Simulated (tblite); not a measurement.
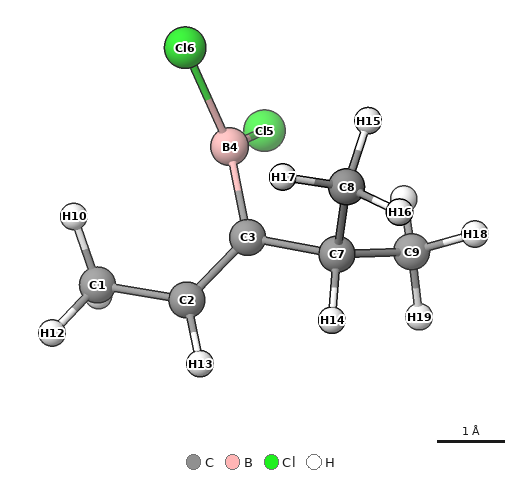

C₆H₁₁BCl₂, before the relaxation. The picture is a ball-and-stick view, seen at a tilt.

Level of theory: tblite, GFN2-xTB geometry optimisation, gas phase.

```xyz
20

C     2.7673   -0.4212    0.1328
C     1.3574   -0.8914   -0.0899
C     0.3741   -0.0302    0.0554
B     0.6171    1.4809    0.4148
Cl    0.4783    2.0608    2.1891
Cl    0.8682    2.7927   -0.8583
C    -1.0337   -0.5272   -0.1719
C    -1.5544    0.2067   -1.3676
C    -1.8971   -0.3657    1.0483
H     2.9169    0.5535   -0.3965
H     3.0201   -0.3380    1.2068
H     3.4125   -1.1733   -0.3590
H     1.1819   -1.9489   -0.3309
H    -0.9415   -1.5991   -0.4834
H    -1.9206    1.2232   -1.1460
H    -2.4257   -0.3807   -1.7446
H    -0.7716    0.3081   -2.1565
H    -2.9749   -0.3072    0.7120
H    -1.7658   -1.2181    1.7348
H    -1.7139    0.5858    1.6076
```

Where does the relaxation end?

The largest move after the best rigid fit is that of Cl5, 1.46 Å. By element the largest moves are Cl 1.46 Å, H 0.92 Å, B 0.33 Å, C 0.30 Å. Near-neighbour distances that change, for instance: B4–Cl5 1.872 → 1.724 Å, B4–Cl6 1.845 → 1.729 Å, C9–H18 1.131 → 1.088 Å, C1–H10 1.119 → 1.085 Å. Among the angles between lasting bonds that change: C1–C2–C3 118.7° → 127.9°, C1–C2–H13 118.9° → 113.7°, C3–C7–C8 106.5° → 111.7°. Among other motions, groups turn about C1–C2 by about 45°, C3–B4 by about 40°, C7–C9 by about 25°. Over 192 geometry steps the energy falls by 0.744 eV.

Final geometry:

```xyz
20

C     2.8360   -0.5420    0.2682
C     1.3961   -0.8048   -0.0040
C     0.3913    0.0792   -0.0378
B     0.5851    1.6228    0.1219
Cl   -0.4029    2.5853    1.1558
Cl    1.7849    2.4684   -0.7927
C    -1.0182   -0.4598   -0.2565
C    -1.7890    0.3726   -1.2808
C    -1.7840   -0.5386    1.0658
H     3.0292    0.4967    0.5133
H     3.1705   -1.1693    1.0941
H     3.4265   -0.8136   -0.6068
H     1.1661   -1.8543   -0.1560
H    -0.9216   -1.4779   -0.6502
H    -2.0042    1.3644   -0.8919
H    -2.7326   -0.1121   -1.5204
H    -1.2124    0.4764   -2.1975
H    -2.7486   -1.0149    0.9054
H    -1.2249   -1.1213    1.7941
H    -1.9527    0.4535    1.4732
```

After the run, drawn alike:

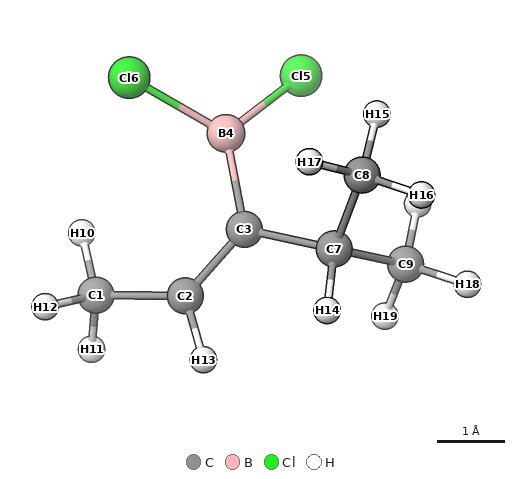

The GFN2-xTB geometry optimisation behind this (20 atoms in its input) took 1.9 s (wall time) on one thread of Arm Neoverse V1, with a peak memory of 0.18 GiB. The host was shared with other jobs, which can slow a run.
